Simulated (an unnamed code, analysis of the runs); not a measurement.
# From contact to tunnelling in a linear Ni chain, part 4 of 5

How fast does the current decay across a gap in a linear Ni chain?

unnamed code; DFT PBE, plane waves, PAW; relaxation of a chain's period (the session's first sound run).

So far, conductance of the junction (G₀): step 4 (transmission between the leads, stretch of the bond -0.2 Å …) 2.89; step 5 (stretch of the bond 0.3 Å) 2.66; step 7 (stretch of the bond 0.7 Å) 1.65; step 8 (stretch of the bond 1.2 Å) 0.873; step 9 (stretch of the bond 1.8 Å, k-mesh 1×1×4) 0.385.

### 10. Landauer integrals

This step: Landauer integrals over the computed T(E), interpolated linearly between its energies (analysis of the runs above).

This step gave:

```yaml
conductance_at_300_k_interpolated_from_t_e: 0.3854 G₀
thermopower_at_300_k: -2.780 μV/K
lorenz_number_over_l0: 1.002
spin_polarisation_of_the_transmission: 7.737 %
```

T(E) held rigid; rough near sharp steps of T(E). Conductance at 300 K against shift of the leads' level:

```
shift of the leads' level (eV)  conductance at 300 K (G₀)
                          -1.6                      0.115
                          -1.4                      0.133
                          -1.2                      0.206
                          -1.0                      0.209
                          -0.8                      0.241
                          -0.6                      0.293
                          -0.4                      0.341
                          -0.2                      0.365
                           0.0                      0.385
                           0.2                      0.406
                           0.4                      0.439
                           0.6                      0.456
                           0.8                      0.485
                           1.0                      0.516
                           1.2                      0.550
                           1.4                      0.587
                           1.6                      0.630
```

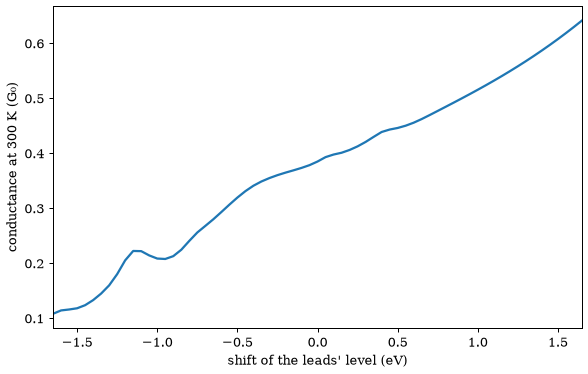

Conductance at 300 K, plotted against shift of the leads' level.

T(E) held rigid; rough near sharp steps of T(E). Table of thermopower at 300 K by shift of the leads' level:

```
shift of the leads' level (eV)  thermopower at 300 K (μV/K)
                         -1.50                        -4.88
                         -1.25                        -18.4
                         -1.00                         2.20
                         -0.75                        -7.70
                         -0.50                        -5.62
                         -0.25                        -2.01
                          0.00                        -2.78
                          0.25                        -2.58
                          0.50                        -1.19
                          0.75                        -2.31
                          1.00                        -2.28
                          1.25                        -2.40
                          1.50                        -2.58
```

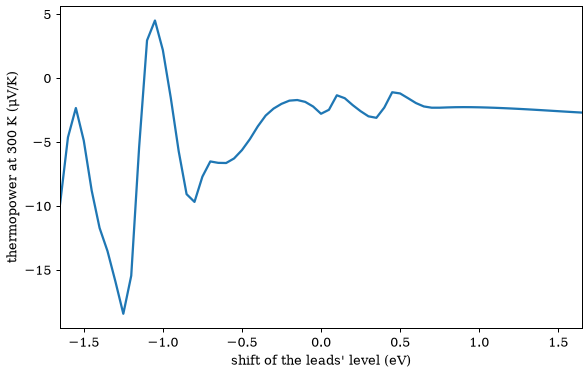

Thermopower at 300 K against shift of the leads' level.

The two levels move by half the bias each and T(E) is held rigid. Table of current from the zero-bias T(E) by bias:

```
bias (V)  current from the zero-bias T(E) (μA)
   0.000                                     0
   0.100                                  2.99
   0.200                                  5.98
   0.300                                  8.97
   0.400                                  12.0
   0.500                                  14.9
   0.600                                  17.9
   0.700                                  21.0
   0.800                                  24.0
   0.900                                  27.0
   1.000                                  30.0
   1.100                                  32.9
   1.200                                  35.9
   1.300                                  38.7
   1.400                                  41.6
   1.500                                  44.5
   1.600                                  47.3
   1.700                                  50.1
   1.800                                  52.9
   1.900                                  55.6
   2.000                                  58.4
```

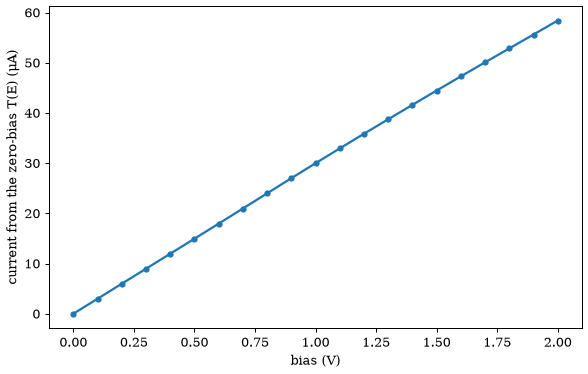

Current from the zero-bias T(E), plotted against bias.

The thermopower is -2.78 μV/K. The Lorenz ratio is 1.00, where the Wiedemann-Franz law gives 1. Moving the level by up to 0.1 eV either way gives -2.8 to -1.3 μV/K.

### 11. Transmission, stretch of the bond 2.5 Å, k-mesh 1×1×4

This step: DFT PBE, plane waves, PAW; transmission of a junction in a chain (unnamed code).

The bond is now opened by 2.5 Å, the other bonds kept.

The cell differs from the one that the last finished run ended in (c 30.138 → 30.838 Å).

File input.yaml:

```yaml
crystal:
  lattice:
    - [7.5, 0.0, 0.0]
    - [0.0, 7.5, 0.0]
    - [0.0, 0.0, 30.8377794009]
  atoms:
    - { symbol: Ni, position: [0.5, 0.5, 0.0], spin: 1.11 }
    - { symbol: Ni, position: [0.5, 0.5, 0.07068697], spin: 1.11 }
    - { symbol: Ni, position: [0.5, 0.5, 0.14137394], spin: 1.11 }
    - { symbol: Ni, position: [0.5, 0.5, 0.21206091], spin: 1.11 }
    - { symbol: Ni, position: [0.5, 0.5, 0.28274788], spin: 1.11 }
    - { symbol: Ni, position: [0.5, 0.5, 0.35343485], spin: 1.11 }
    - { symbol: Ni, position: [0.5, 0.5, 0.505191211], spin: 1.11 }
    - { symbol: Ni, position: [0.5, 0.5, 0.575878181], spin: 1.11 }
    - { symbol: Ni, position: [0.5, 0.5, 0.64656515], spin: 1.11 }
    - { symbol: Ni, position: [0.5, 0.5, 0.71725212], spin: 1.11 }
    - { symbol: Ni, position: [0.5, 0.5, 0.78793909], spin: 1.11 }
    - { symbol: Ni, position: [0.5, 0.5, 0.85862606], spin: 1.11 }
    - { symbol: Ni, position: [0.5, 0.5, 0.92931303], spin: 1.11 }
magnetization:
  spin_polarized: true
kpoints:
  mp_grid: { grid: [1, 1, 4] }
scf:
  occupations: { method: fermi_dirac, width: 0.05 }
hamiltonian:
  xc: pbe
output:
  transmission:
    e_range: [-2, 2]
    de: 0.035
    kmesh: [1, 1]
    reduced_basis: true
    leads: [[12, 0]]
  dos: { projected: true, e_range: [-4, 3] }
  write_potential: true
  write_density: true
  volumetric_format: npy
```

Command:

```
> dft run input.yaml --threads 4 --pin off --max-ram 8192MiB --backend cpu --events-out ev --progress --plain --runs-dir out
```

Numbers of over 12 decimals in the logs are rounded to 6 here.

Log:

```text
[...]
Crystal: 13 atoms, lattice volume = 1734.625 Å³
Basis set: ecut = 420 eV, 33943 PW (Γ)
Bands: 150, of which v1, the nominal top of the filled ones, is band 117 counted from 1 (116 counted from 0)
Symmetry: 16 space group operations
[...]
k-points: 3 of 4
[...]
Starting moments: Σ|m| = 14.43 μB on 13 of 13 sites
[...]
filled         : 8.6 meV under the level at which it is neutral
    channels       : 1.000000e0 up, 5.000000e0 down
[...]
junction   : crystal 0 to crystal 0, -1.78 to 26.88 Å
    transmission   : 1.310869e-1 up, 9.466922e-2 down
[...]
conductance    : 1.5633e13 S/m² at 300 K (1.5632e13 on every other energy)
[...]
resistance     : 5.8394e-2 Ω µm² beyond half of each lead's own
[key lines of the parts left out:]
SCF converged after 82 iterations
Magnetization: 15.2909 μB (124.6454 up, 109.3546 down)
Free energy (F): -75879.254528 eV
Fermi energy:    -2.952580 eV
```

The job ended after 18 min (4 threads of Arm Neoverse N1, shared host; peak memory 6.1 GiB; 69 min of CPU time).

The transmission by energy, zero at the Fermi level:

```
energy (eV)  spin up  spin down
    -2.0000  0.00432    0.00594
    -1.7550   0.0207    0.00775
    -1.5100   0.0326    0.00985
    -1.2650   0.0501     0.0151
    -0.9850   0.0638     0.0309
    -0.7400   0.0836     0.0504
    -0.4950    0.113     0.0650
    -0.2500    0.131     0.0782
    -0.0050    0.131     0.0947
     0.2400    0.134      0.128
     0.4850    0.149      0.160
     0.7650    0.181      0.184
     1.0100    0.219      0.201
     1.2550    0.264      0.224
     1.5000    0.314      0.262
     1.7450    0.369      0.319
```

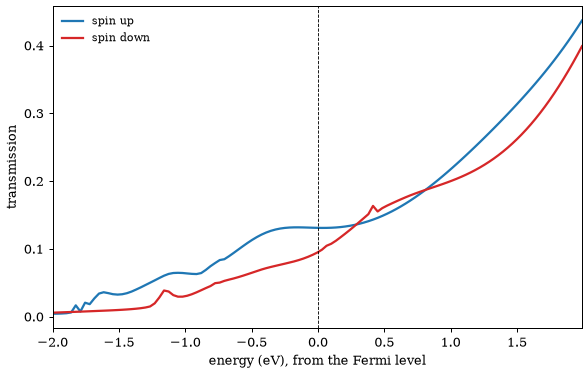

Transmission, plotted against energy.

The conductance is 0.113 G₀, with 1 spin-up and 5 spin-down channels open in the lead. The conductance is 0.29 times that of the last run that gave one. The lead's Hamiltonian steps by 46.4 meV, which the program calls too much for a lead.

### 12. Transmission, stretch of the bond 3.3 Å, k-mesh 1×1×4

The bond is now opened by 3.3 Å, the other bonds kept.

The cell differs from the one that the last finished run ended in (c 30.838 → 31.638 Å).

input.yaml, the sections that differ from step 11:

```yaml
crystal:
  lattice:
    - [7.5, 0.0, 0.0]
    - [0.0, 7.5, 0.0]
    - [0.0, 0.0, 31.6377794009]
  atoms:
    - { symbol: Ni, position: [0.5, 0.5, 0.0], spin: 1.11 }
    - { symbol: Ni, position: [0.5, 0.5, 0.068899563], spin: 1.11 }
    - { symbol: Ni, position: [0.5, 0.5, 0.137799127], spin: 1.11 }
    - { symbol: Ni, position: [0.5, 0.5, 0.20669869], spin: 1.11 }
    - { symbol: Ni, position: [0.5, 0.5, 0.275598253], spin: 1.11 }
    - { symbol: Ni, position: [0.5, 0.5, 0.344497817], spin: 1.11 }
    - { symbol: Ni, position: [0.5, 0.5, 0.517703057], spin: 1.11 }
    - { symbol: Ni, position: [0.5, 0.5, 0.58660262], spin: 1.11 }
    - { symbol: Ni, position: [0.5, 0.5, 0.655502183], spin: 1.11 }
    - { symbol: Ni, position: [0.5, 0.5, 0.724401747], spin: 1.11 }
    - { symbol: Ni, position: [0.5, 0.5, 0.79330131], spin: 1.11 }
    - { symbol: Ni, position: [0.5, 0.5, 0.862200873], spin: 1.11 }
    - { symbol: Ni, position: [0.5, 0.5, 0.931100437], spin: 1.11 }
# magnetization, kpoints, scf, hamiltonian, output: as in step 11
```

Log:

```text
[...]
Crystal: 13 atoms, lattice volume = 1779.625 Å³
Basis set: ecut = 420 eV, 34769 PW (Γ)
Bands: 150, of which v1, the nominal top of the filled ones, is band 117 counted from 1 (116 counted from 0)
Symmetry: 16 space group operations
[...]
k-points: 3 of 4
[...]
Starting moments: Σ|m| = 14.43 μB on 13 of 13 sites
[...]
filled         : 10.2 meV under the level at which it is neutral
    channels       : 1.000000e0 up, 5.000000e0 down
[...]
junction   : crystal 0 to crystal 0, -1.78 to 27.68 Å
    transmission   : 2.773883e-2 up, 1.885040e-2 down
[...]
conductance    : 3.2295e12 S/m² at 300 K (3.2309e12 on every other energy)
[...]
resistance     : 3.0402e-1 Ω µm² beyond half of each lead's own
[key lines of the parts left out:]
SCF converged after 54 iterations
Magnetization: 15.3248 μB (124.6624 up, 109.3376 down)
Free energy (F): -75879.227792 eV
Fermi energy:    -2.981151 eV
```

It took 28 min on 4 threads; peak memory 6.2 GiB.

Table of transmission by energy, zero at the Fermi level:

```
energy (eV)  spin up  spin down
    -2.0000   4.5e-4     7.3e-4
    -1.7550  0.00188     9.8e-4
    -1.5100  0.00459    0.00129
    -1.2650  0.00739    0.00206
    -0.9850   0.0107    0.00495
    -0.7400   0.0153    0.00865
    -0.4950   0.0220     0.0118
    -0.2500   0.0267     0.0148
    -0.0050   0.0277     0.0189
     0.2400   0.0297     0.0280
     0.4850   0.0350     0.0380
     0.7650   0.0461     0.0475
     1.0100   0.0608     0.0550
     1.2550   0.0802     0.0657
     1.5000    0.105     0.0834
     1.7450    0.136      0.112
```

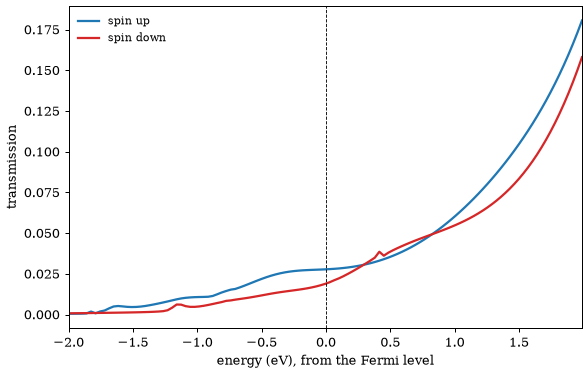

Transmission, plotted against energy.

The conductance is 0.0234 G₀, with 1 spin-up and 5 spin-down channels open in the lead. The conductance is 0.21 times that of the last run that gave one. The lead's Hamiltonian steps by 48.9 meV, which the program calls too much for a lead.

### 13. Transmission, stretch of the bond 4.2 Å, k-mesh 1×1×4

The bond is now opened by 4.2 Å, the other bonds kept.

The cell differs from the one that the last finished run ended in (c 31.638 → 32.538 Å).

input.yaml, the sections that differ from step 12:

```yaml
crystal:
  lattice:
    - [7.5, 0.0, 0.0]
    - [0.0, 7.5, 0.0]
    - [0.0, 0.0, 32.5377794009]
  atoms:
    - { symbol: Ni, position: [0.5, 0.5, 0.0], spin: 1.11 }
    - { symbol: Ni, position: [0.5, 0.5, 0.066993791], spin: 1.11 }
    - { symbol: Ni, position: [0.5, 0.5, 0.133987582], spin: 1.11 }
    - { symbol: Ni, position: [0.5, 0.5, 0.200981372], spin: 1.11 }
    - { symbol: Ni, position: [0.5, 0.5, 0.267975163], spin: 1.11 }
    - { symbol: Ni, position: [0.5, 0.5, 0.334968954], spin: 1.11 }
    - { symbol: Ni, position: [0.5, 0.5, 0.531043465], spin: 1.11 }
    - { symbol: Ni, position: [0.5, 0.5, 0.598037255], spin: 1.11 }
    - { symbol: Ni, position: [0.5, 0.5, 0.665031046], spin: 1.11 }
    - { symbol: Ni, position: [0.5, 0.5, 0.732024837], spin: 1.11 }
    - { symbol: Ni, position: [0.5, 0.5, 0.799018628], spin: 1.11 }
    - { symbol: Ni, position: [0.5, 0.5, 0.866012418], spin: 1.11 }
    - { symbol: Ni, position: [0.5, 0.5, 0.933006209], spin: 1.11 }
# magnetization, kpoints, scf, hamiltonian, output: as in step 12
```

Log:

```text
[...]
Crystal: 13 atoms, lattice volume = 1830.250 Å³
Basis set: ecut = 420 eV, 35781 PW (Γ)
Bands: 150, of which v1, the nominal top of the filled ones, is band 117 counted from 1 (116 counted from 0)
Symmetry: 16 space group operations
[...]
k-points: 3 of 4
[...]
Starting moments: Σ|m| = 14.43 μB on 13 of 13 sites
[...]
filled         : 10.6 meV under the level at which it is neutral
    channels       : 1.000000e0 up, 5.000000e0 down
[...]
junction   : crystal 0 to crystal 0, -1.78 to 28.58 Å
    transmission   : 4.462532e-3 up, 2.941043e-3 down
[...]
conductance    : 5.1402e11 S/m² at 300 K (5.1438e11 on every other energy)
[...]
resistance     : 1.9398e0 Ω µm² beyond half of each lead's own
[key lines of the parts left out:]
SCF converged after 76 iterations
Magnetization: 15.3306 μB (124.6653 up, 109.3347 down)
Free energy (F): -75879.222119 eV
Fermi energy:    -3.014429 eV
```

The job ended after 19 min (4 threads; peak memory 6.4 GiB; 74 min of CPU time).

The conductance is 0.00373 G₀, with 1 spin-up and 5 spin-down channels open in the lead. The conductance is 0.16 times that of the last run that gave one. The lead's Hamiltonian steps by 49.4 meV, which the program calls too much for a lead.

### 14. The series together

Times are for 4 threads of Arm Neoverse N1, shared host. Results by setting:

```
no.  stretch of the bond (Å)  conductance at 300 K (G₀)     time  memory (GiB)
  1                     -0.2                      2.893  6.4 min           5.0
  2                      0.3                      2.661  7.1 min           5.0
  3                      0.7                      1.647  7.6 min           5.1
  4                      1.2                     0.8734  7.6 min           5.2
  5                      1.8                     0.3853   29 min           6.0
  6                      2.5                     0.1135   18 min           6.1
  7                      3.3                    0.02345   28 min           6.2
  8                      4.2                   0.003732   19 min           6.4
```

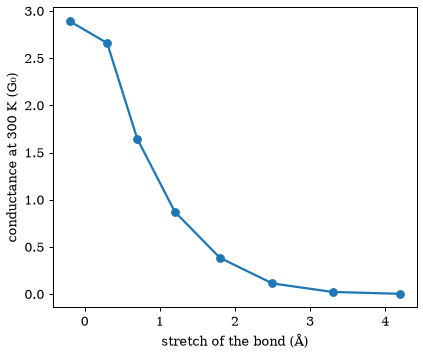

The series as plots.

The runs together, line spin up. Table of transmission, spin up by energy, zero at the Fermi level:

```
energy (eV)   -0.2    0.3    1.2     1.8      3.3      4.2
     -2.000   2.56   2.06  0.180  0.0322   4.5e-4   3.8e-5
     -1.755   4.05   3.22  0.844   0.255  0.00188   1.7e-4
     -1.510   4.56   3.80  0.638   0.175  0.00459   5.1e-4
     -1.265   5.18   4.00  0.888   0.253  0.00739   8.5e-4
     -1.125   4.83   4.39   1.04   0.299  0.00987  0.00120
     -0.985   4.88   4.26  0.774   0.268   0.0107  0.00137
     -0.495  0.999  0.994  0.737   0.382   0.0220  0.00318
     -0.005  1.000  0.996  0.765   0.414   0.0277  0.00446
      0.485  1.000  0.997  0.774   0.434   0.0350  0.00635
      1.010  1.000  0.998  0.837   0.537   0.0608   0.0129
      1.500  0.999  1.000  0.892   0.644    0.105   0.0265
```

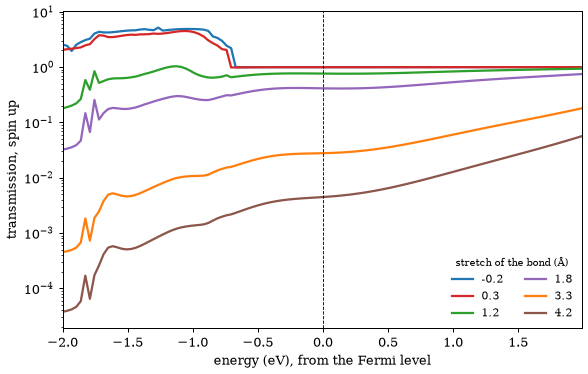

Transmission, spin up, plotted against energy.

### 15. Fit

This step: exponential fit of the tunnelling conductance (analysis of the runs above).

A straight line through the logarithm tests for exponential decay.

Table of conductance of the junction by stretch of one bond:

```
stretch of one bond (Å)  conductance of the junction (G₀)
                  1.800                             0.385
                  2.500                             0.113
                  3.300                            0.0234
                  4.200                           0.00373
```

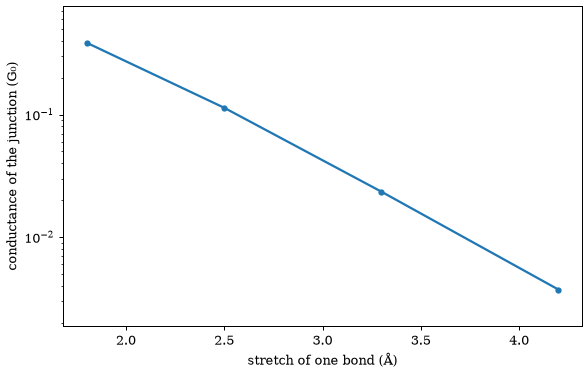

Conductance of the junction against stretch of one bond.

Least-squares line through the logarithm of the conductance of the junction (ln values against stretch of one bond). The fit:

```
slope  intercept  r.m.s. residual  points
-1.94      2.603          0.05797       4
```

By hand, from the two widest gaps: β = ln(0.0234 / 0.00373) / 0.9 Å = 2.04 per Å. With G ∝ exp(−2κd), κ = 1.021 Å⁻¹, and a flat barrier of ħ²κ²/2m = 3.81 eV·Å² × κ² = 3.97 eV would give it.

(Part 4 of 5 ends here.)

[Logs are printed without paths, hosts, clocks, repeated set-up lines and the standing remarks that a program may print on its own settings, such as how far it seeks lower states.]

[Hosts, paths, dates, database ids (printed as entryN), source tags and the programs' standing remarks are cut or masked in the printed files.]
